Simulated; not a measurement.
**Hf3Ge2: one candidate structure**

Aim: relax Hf3Ge2 from this start, Mg3P2 type (Pn-3m, No. 224), and see where it ends.

Program: an electronic-structure code. Level of theory: DFT PBE, scalar-relativistic, plane waves, PAW. These are calculated values, not measurements.

### Step 1. The system as given

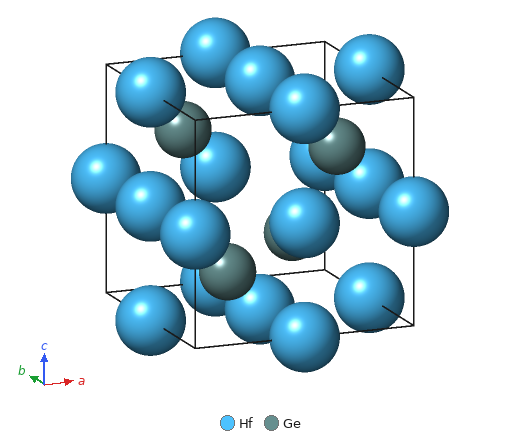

The starting structure, seen slightly off an axis (hafnium blue, germanium teal). Atoms on the faces are drawn again on the opposite ones.

Coordinates:

```
Hf Ge
1.0
     5.84867    0.00000    0.00000
     0.00000    5.84867    0.00000
     0.00000    0.00000    5.84867
Hf Ge
6 4
Direct
  0.00000 0.50000 0.50000
  0.00000 0.50000 0.00000
  0.50000 0.00000 0.50000
  0.00000 0.00000 0.50000
  0.50000 0.00000 0.00000
  0.50000 0.50000 0.00000
  0.25000 0.25000 0.25000
  0.25000 0.75000 0.75000
  0.75000 0.75000 0.25000
  0.75000 0.25000 0.75000
```

### Step 2. Quick check of gap, pressure and forces

Input file input.yaml:

```yaml
crystal:
  lattice:
    - [5.8486667806, 0.0, 0.0]
    - [0.0, 5.8486667806, 0.0]
    - [0.0, 0.0, 5.8486667806]
  atoms:
    - { symbol: Hf, position: [0.0, 0.5, 0.5] }
    - { symbol: Hf, position: [0.0, 0.5, 0.0] }
    - { symbol: Hf, position: [0.5, 0.0, 0.5] }
    - { symbol: Hf, position: [0.0, 0.0, 0.5] }
    - { symbol: Hf, position: [0.5, 0.0, 0.0] }
    - { symbol: Hf, position: [0.5, 0.5, 0.0] }
    - { symbol: Ge, position: [0.25, 0.25, 0.25] }
    - { symbol: Ge, position: [0.25, 0.75, 0.75] }
    - { symbol: Ge, position: [0.75, 0.75, 0.25] }
    - { symbol: Ge, position: [0.75, 0.25, 0.75] }
basis:
  ecutwfc: 420
kpoints:
  mp_grid: { grid: [4, 4, 4] }
hamiltonian:
  xc: pbe
scf:
  occupations: { method: gaussian, width: 0.1 }
  lower_state_search: "off"
output:
  forces: true
  stress: true
  eigenvalues: true
```

Started as:

```sh
dft run input.yaml --threads 1 --pin off --max-ram 2560MiB --backend cpu --events-out ev --progress --plain --runs-dir out
```

Output, shortened:

```text
Warning: RAYON_NUM_THREADS=1 ignored (pool sized by the plan → 1); use --threads N
[...]
Pseudopotentials: kind: paw
Pseudopotential: Hf, paw, valence charge 26, recommended cutoff 420 eV (normal), Hf.paw
Pseudopotential: Ge, paw, valence charge 14, recommended cutoff 420 eV (normal), Ge.paw
Functional definition: PBE
[...]
Crystal: 10 atoms, lattice volume = 200.065 Å³
Basis set: ecut = 420 eV, 3887 PW (Γ), exchange–correlation on 80×80×80 points (8 copies of the dense FFT grid, shifted against one another)
Bands: 128, of which v1, the nominal top of the filled ones, is band 106 counted from 1 (105 counted from 0)
Symmetry: 48 space group operations
Space group: Pn-3m (ITA 224), of the structure as read, at distance tolerance 5.8e-5 Å
k-points: 10 of 64
[...]
SCF iter   1: F=—  HF=-111504.035477 eV  |F-HF|=—  |Δ(HF+E_count)|=         —  Δρ=3.75e-3  dr2=4.74e-2  ethr=1.77e-3  ⟨swp⟩=4.9  Hψ=3911  notcnv=0  defer=30
[...]
SCF iter   8: F=-111504.015831 eV  HF=-111504.015831 eV  |F-HF|=1.64e-8  |Δ(HF+E_count)|=   4.31e-7  Δρ=4.45e-6  dr2=1.85e-8  ethr=4.72e-11  ⟨swp⟩=10.6  Hψ=6096  notcnv=0
[...]
SCF converged after 8 iterations
Free energy (F): -111504.015831 eV
[...]
E sigma→0 (E₀):  -111503.975895 eV
Entropy (-TS):   -0.079873 eV (-7.987 meV/atom)
Fermi energy:    16.831991 eV
[...]
--- Forces (eV/Å), atoms counted from 1 ---
  atom   1  Hf     0.00000000     0.00000000     0.00000000
  atom   2  Hf     0.00000000    -0.00000000     0.00000000
  atom   3  Hf    -0.00000000    -0.00000000    -0.00000000
  atom   4  Hf     0.00000000    -0.00000000     0.00000000
  atom   5  Hf     0.00000000     0.00000000    -0.00000000
  atom   6  Hf    -0.00000000     0.00000000     0.00000000
  atom   7  Ge     0.00000000     0.00000000     0.00000000
  atom   8  Ge     0.00000000     0.00000000     0.00000000
[...]
--- Stress (GPa, compression-positive) ---
       30.425312       0.000000       0.000000
        0.000000      30.425312       0.000000
        0.000000       0.000000      30.425312
  P = ⅓ Tr σ = 30.4253 GPa (304.253 kbar)
--- Band table (eV; the first three rows and the last of 10) ---
[...]
```

Wall time 19 s (1 thread of Arm Neoverse V1, shared host); peak memory 0.56 GiB.

Read-out: pressure 30.4 GPa, largest force 0.00 eV/Å, gap on this mesh none (metal). With stress or forces this large, a rough relaxation on a coarse mesh goes ahead of the careful one.

### Step 3. Coarse relaxation

input.yaml: that of step 2 with these lines changed.

```diff
@@ -29 +29,6 @@
   eigenvalues: true
+relax:
+  adjacent_minimum: "off"
+  f_tol: 0.04
+  max_steps: 70
+  cell: { stress_tol: 0.4 }
```

Started as:

```sh
dft run input.yaml --threads 1 --pin off --max-ram 2560MiB --backend cpu --events-out ev --progress --plain --runs-dir out
```

Output:

```text
Warning: RAYON_NUM_THREADS=1 ignored (pool sized by the plan → 1); use --threads N
Engine: dft, aarch64-unknown-linux-gnu
Pseudopotentials: kind: paw
Pseudopotential: Hf, paw, valence charge 26, recommended cutoff 420 eV (normal), Hf.paw
Pseudopotential: Ge, paw, valence charge 14, recommended cutoff 420 eV (normal), Ge.paw
Functional definition: PBE
  parameter kappa = 0.804
  parameter beta = 0.06672455060314922
  exchange = pbe_x(kappa = kappa, mu = beta*pi^2/3)
  correlation = pbe_c(beta = beta)
Crystal: 10 atoms, lattice volume = 200.065 Å³
Basis set: ecut = 420 eV, 3887 PW (Γ), exchange–correlation on 80×80×80 points (8 copies of the dense FFT grid, shifted against one another)
Bands: 128, of which v1, the nominal top of the filled ones, is band 106 counted from 1 (105 counted from 0)
Symmetry: 48 space group operations
Space group: Pn-3m (ITA 224), of the structure as read, at distance tolerance 5.8e-5 Å
k-points: 10 of 64
Non-local potential: Hf, projectors of the file, l = 0: 3, l = 1: 2, l = 2: 2, l = 3: 3
Non-local potential: Ge, projectors of the file, l = 0: 2, l = 1: 2, l = 2: 3, l = 3: 1
PAW form: soft (Blöchl's): semilocal exchange-correlation on the pseudo side does not see the compensation charge
PAW one-centre angular grid: Hf, 590 points (default); XC on 64 Gauss nodes
PAW one-centre angular grid: Ge, 590 points (default); XC on 64 Gauss nodes
Initial density: superposition of atomic densities (neutral atoms: chi_scale 0, normalization atom), corrected by the library's trained network
Initial wavefunctions: pseudopotential atomic-orbital guess
Functional: x = pbe(κ = 0.804, μ = 0.2195149727645171), c = pbe(β = 0.06672455060314922)
SCF iter   1: F=—  HF=-111504.035477 eV  |F-HF|=—  |Δ(HF+E_count)|=         —  Δρ=3.75e-3  dr2=4.74e-2  ethr=1.77e-3  ⟨swp⟩=4.9  Hψ=3911  notcnv=0  defer=30
preconditioner: auto → LDOS  [metal: Δε(μ)=0.022 eV  Ē_g=18.914 eV  σ=0.100 eV  W_gap=0.12  n_scr=80 (ndim 8)  ℏωp=37.1 eV  f_vac=0.036  D(μ)=16.37/eV (n_scr^D=178)  β→1.0]
SCF iter   2: F=—  HF=-111504.015007 eV  |F-HF|=—  |Δ(HF+E_count)|=   2.05e-2  Δρ=1.36e-3  dr2=2.61e-3  ethr=2.24e-5  ⟨swp⟩=2.2  Hψ=1944  notcnv=0  defer=41
SCF iter   3: F=—  HF=-111504.016142 eV  |F-HF|=—  |Δ(HF+E_count)|=   1.13e-3  Δρ=6.87e-4  dr2=9.24e-4  ethr=1.23e-6  ⟨swp⟩=2.1  Hψ=2207  notcnv=0  defer=41
SCF iter   4: F=—  HF=-111504.015589 eV  |F-HF|=—  |Δ(HF+E_count)|=   5.53e-4  Δρ=3.23e-4  dr2=2.22e-4  ethr=4.36e-7  ⟨swp⟩=2.0  Hψ=2206  notcnv=0  defer=41
SCF iter   5: F=—  HF=-111504.015489 eV  |F-HF|=—  |Δ(HF+E_count)|=   9.97e-5  Δρ=1.02e-4  dr2=1.41e-5  ethr=1.05e-7  ⟨swp⟩=2.0  Hψ=2206  notcnv=0  defer=41
SCF iter   6: F=—  HF=-111504.015831 eV  |F-HF|=—  |Δ(HF+E_count)|=   3.42e-4  Δρ=4.99e-5  dr2=3.55e-6  ethr=6.65e-9  ⟨swp⟩=2.0  Hψ=1966  notcnv=0  defer=41
SCF iter   7: F=—  HF=-111504.015831 eV  |F-HF|=—  |Δ(HF+E_count)|=   1.60e-7  Δρ=1.61e-5  dr2=2.11e-7  ethr=1.68e-9  ⟨swp⟩=2.0  Hψ=1966  notcnv=0  defer=41
SCF iter   8: F=-111504.015831 eV  HF=-111504.015831 eV  |F-HF|=1.65e-8  |Δ(HF+E_count)|=   4.31e-7  Δρ=4.45e-6  dr2=1.85e-8  ethr=4.72e-11  ⟨swp⟩=10.6  Hψ=6101  notcnv=0
SCF 1 converged in 8 iterations: F = -111504.015831 eV  dr2 = 1.85e-8
relax step   1: F+E_penalty+E_count = -111504.01583148 eV  Δ(F+E_penalty+E_count) = +0.000e0 eV  max|allowed force component| = 9.830e-18 eV/Å  Δτ_max = 0.0000 Å  P = +30.425 GPa  Ω = 200.065 Å³  (8 SCF iters, dr2 threshold 1.00e-7 eV, accepted)
[... 15 lines left out ...]
relax step   2: F+E_penalty+E_count = -111507.43263946 eV  Δ(F+E_penalty+E_count) = -3.417e0 eV  max|allowed force component| = 8.847e-18 eV/Å  Δτ_max = 0.0000 Å  P = +7.658 GPa  Ω = 230.774 Å³  energy of the carried Pulay correction = -8.879e-3 eV  (8 SCF iters, dr2 threshold 1.00e-6 eV, accepted)
[... 12 lines left out ...]
relax step   3: F+E_penalty+E_count = -111507.78543188 eV  Δ(F+E_penalty+E_count) = -3.528e-1 eV  max|allowed force component| = 6.708e-18 eV/Å  Δτ_max = 0.0000 Å  P = +1.680 GPa  Ω = 243.314 Å³  energy of the carried Pulay correction = -1.215e-2 eV  (7 SCF iters, dr2 threshold 1.00e-6 eV, accepted)
[... 11 lines left out ...]
relax step   4: F+E_penalty+E_count = -111507.80550781 eV  Δ(F+E_penalty+E_count) = -2.008e-2 eV  max|allowed force component| = 7.604e-18 eV/Å  Δτ_max = 0.0000 Å  P = -0.153 GPa  Ω = 247.842 Å³  energy of the carried Pulay correction = -1.329e-2 eV  (6 SCF iters, dr2 threshold 1.00e-6 eV, accepted)
[... 13 lines left out ...]
relax step   5: F+E_penalty+E_count = -111507.83124844 eV  Δ(F+E_penalty+E_count) = -2.574e-2 eV  max|allowed force component| = 7.546e-18 eV/Å  Δτ_max = 0.0000 Å  P = +0.022 GPa  Ω = 247.842 Å³  stress off target by 2.21e-2 GPa  SCF on the basis re-selected at this cell (its energy is not comparable with the rows above)  (8 SCF iters)
basis re-selected at this cell: Δ(F+E_penalty+E_count) = -2.574e-2 eV, ΔP = +0.175 GPa vs the last step (what re-selecting the basis moved, of the pressure what is left beyond the Pulay correction that the steps carried, after the strain that the cell walked since its last selection, with what the two solves' SCF thresholds leave and, on support functions, any second-order correction that the steps lacked; it is no measure of the basis error at this ecutwfc). The dense FFT grid was sized anew with the basis: this SCF ran on 45×45×45 points, the steps before it on 40×40×40, so part of this shift can come from that change (see relax.cell in the input reference). This SCF's stress stands 2.21e-2 GPa from its target on what of the cell is left free (relax.cell.stress_tol is 4.00e-1 GPa) and its largest allowed force component is 7.55e-18 eV/Å (relax.f_tol is 4.00e-2 eV/Å): within both
SCF converged after 8 iterations
Free energy (F): -111507.831248 eV
Harris-Foulkes:  -111507.831248 eV  (|F-HF|=3.06e-10)
Internal energy: -111507.756501 eV  (E = F + TS)
E sigma→0 (E₀):  -111507.793875 eV
Entropy (-TS):   -0.074748 eV (-7.475 meV/atom)
Fermi energy:    13.150347 eV
--- Per-component energies (eV) ---
  E_band       = -1145.940233
  E_kinetic    = 2983.315685
  E_local      = -47413.370010  (includes V_loc(G=0)·N_el)
  E_nonlocal   = -5792.797456
  E_hartree    = 21817.209019
  E_xc         = -2098.544564
  E_vxc        = -1850.632180  (∫ρ·V_xc dr)
  E_paw        = -49641.321903  (= ΣΔE_a)
  E_vpaw       = 7293.123963  (= ΣTr[D̂ρ^β])
  E_aug_tail   = 0.001089  (compensation charges beyond the density's cutoff)
  E_ewald      = -31362.248360
  E_smearing   = -0.074748  (= −TS)
  E_closure    = -0.000000  (closes the sum)
  Σ components = -111507.831248   (vs F -111507.831248, Δ=0.00e0)
--- Forces (eV/Å), atoms counted from 1 ---
  atom   1  Hf     0.00000000     0.00000000    -0.00000000
  atom   2  Hf     0.00000000    -0.00000000     0.00000000
  atom   3  Hf    -0.00000000    -0.00000000    -0.00000000
  atom   4  Hf    -0.00000000     0.00000000    -0.00000000
  atom   5  Hf     0.00000000     0.00000000     0.00000000
  atom   6  Hf     0.00000000    -0.00000000     0.00000000
  atom   7  Ge     0.00000000    -0.00000000    -0.00000000
  atom   8  Ge     0.00000000    -0.00000000     0.00000000
  atom   9  Ge     0.00000000    -0.00000000    -0.00000000
  atom  10  Ge     0.00000000     0.00000000    -0.00000000
  max |Σ_I F_I| component: 1.16e-18 eV/Å
--- Stress (GPa, compression-positive) ---
        0.022143      -0.000000       0.000000
       -0.000000       0.022143       0.000000
        0.000000       0.000000       0.022143
  P = ⅓ Tr σ = 0.0221 GPa (0.221 kbar)
--- Band table (eV; the first three rows and the last of 10) ---
  k-point 0: bands = ["-48.9316", "-48.9199", "-48.9199", "-48.8973", "-48.8973", "-48.8863", "-17.7879", "-17.7879", "-17.7879", "-17.7376", "-17.7376", "-17.7376", "-17.7355", "-17.7355", "-17.7355", "-17.6998", "-17.6998", "-17.6998", "-17.2788", "-17.2788", "-17.2788", "-17.2732", "-17.2732", "-17.2732", "-10.4472", "-10.4472", "-10.4403", "-10.4380", "-10.4380", "-10.4380", "-10.4347", "-10.4347", "-10.4347", "-10.4335", "-10.4335", "-10.4335", "-10.4016", "-10.4016", "-10.3973", "-10.3973", "-10.3973", "-10.3949", "-10.3949", "-10.3949", "1.0576", "1.0576", "1.0576", "1.0579", "1.0579", "1.0579", "1.0639", "1.0682", "1.0682", "1.0682", "1.0699", "1.0699", "1.0699", "1.0779", "1.0779", "1.0779", "1.0788", "1.0788", "1.0788", "1.0971", "1.0971", "1.1127", "1.1127", "1.1135", "1.1244", "1.1244", "1.1244", "1.1292", "1.1292", "1.1292", "1.1794", "1.1794", "1.1794", "1.1853", "1.1853", "1.1853", "1.2083", "1.2083", "1.2083", "1.2128", "1.2128", "1.2128", "3.5288", "5.1620", "5.1620", "5.1620", "8.3127", "8.3127", "9.8157", "10.4800", "10.4800", "10.4800", "11.8283", "11.8283", "11.9279", "11.9279", "11.9279", "12.2189", "12.2189", "12.2189", "12.6106", "12.7537", "12.9351", "12.9351", "12.9351", "14.9962", "14.9962", "15.0184", "15.0184", "15.0878", "15.6459", "15.6459", "15.6459", "15.7516", "15.7516", "15.7516", "16.9776", "16.9776", "16.9776", "17.1027", "17.1027", "17.1027", "19.6542", "19.7364"]
[... 3 lines left out ...]
--- Relaxed structure (4 steps of the walk, 4 accepted, 1 SCFs on fresh bases) ---
  F+E_penalty+E_count = -111507.83124844 eV   max|allowed force component| = 7.546e-18 eV/Å   (the final SCF, on the basis selected at the relaxed cell)
  cell:  # Å, volume = 247.8419 Å³
    - [6.281426348010462, 8.9876730738071e-34, 1.5407439555097887e-33]
    - [8.9876730738071e-34, 6.281426348010462, 0.0]
    - [8.9876730738071e-34, 0.0, 6.281426348010462]
  atoms:
    - { symbol: Hf, position: [-2.7063837493591594e-34, 0.49999999999999994, 0.49999999999999994] }
    - { symbol: Hf, position: [4.767900394941992e-35, 0.49999999999999994, 5.12026195470488e-34] }
    - { symbol: Hf, position: [0.49999999999999994, 2.4228608953883506e-34, 0.49999999999999994] }
    - { symbol: Hf, position: [-3.804029883446524e-34, 4.196567006789096e-35, 0.49999999999999994] }
    - { symbol: Hf, position: [0.49999999999999994, 8.312740009616714e-35, -4.978082478898878e-34] }
    - { symbol: Hf, position: [0.49999999999999994, 0.49999999999999994, -5.600567891972331e-35] }
    - { symbol: Ge, position: [0.24999999999999997, 0.24999999999999997, 0.24999999999999997] }
    - { symbol: Ge, position: [0.24999999999999997, 0.75, 0.75] }
    - { symbol: Ge, position: [0.75, 0.75, 0.24999999999999997] }
    - { symbol: Ge, position: [0.75, 0.24999999999999997, 0.75] }
```

It took 2.2 min on 1 thread of Arm Neoverse V1, shared host; peak memory 0.66 GiB.

Relaxation path:

| step | E - E(step 1) (eV/cell) | largest force component (eV/Å) | pressure (GPa) | volume (Å³) |
| --- | --- | --- | --- | --- |
| 1 | 0.0000 | 0.0000 | 30.43 | 200.06 |
| 2 | -3.4168 | 0.0000 | 7.66 | 230.77 |
| 3 | -3.7696 | 0.0000 | 1.68 | 243.31 |
| 4 | -3.7897 | 0.0000 | -0.15 | 247.84 |
| 5 | -3.8154 | 0.0000 | 0.02 | 247.84 |

Step 1 is the start. Step 5 repeats the geometry before it on a plane-wave basis chosen anew for that cell, so its energy need not be comparable with the rows above.

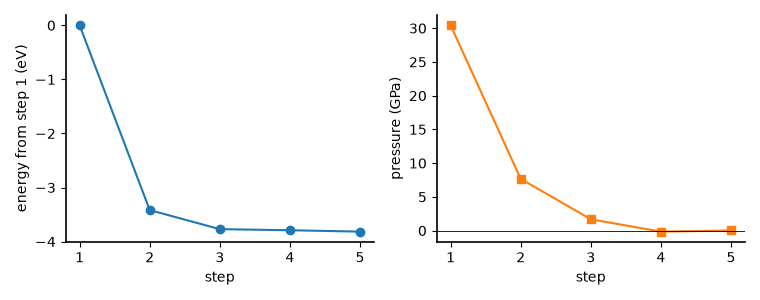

Energy and pressure along the relaxation.

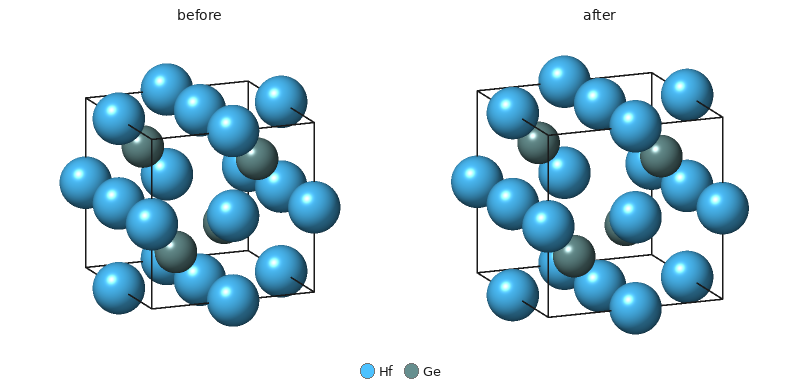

Before and after, at one scale.

|  | before | after | change |
| --- | --- | --- | --- |
| a (Å) | 5.849 | 6.281 | +7.4 % |
| b (Å) | 5.849 | 6.281 | +7.4 % |
| c (Å) | 5.849 | 6.281 | +7.4 % |
| volume (Å³/atom) | 20.01 | 24.78 | +23.9 % |
| shortest distance (Å) | 2.533 | 2.720 | +7.4 % |
| space group (0.01 Å) | Pn-3m | Pn-3m | same |

Forces and stress were held to the start's 48 operations: a distortion of lower symmetry was not tested.

(Part 1 of 2 ends here.)
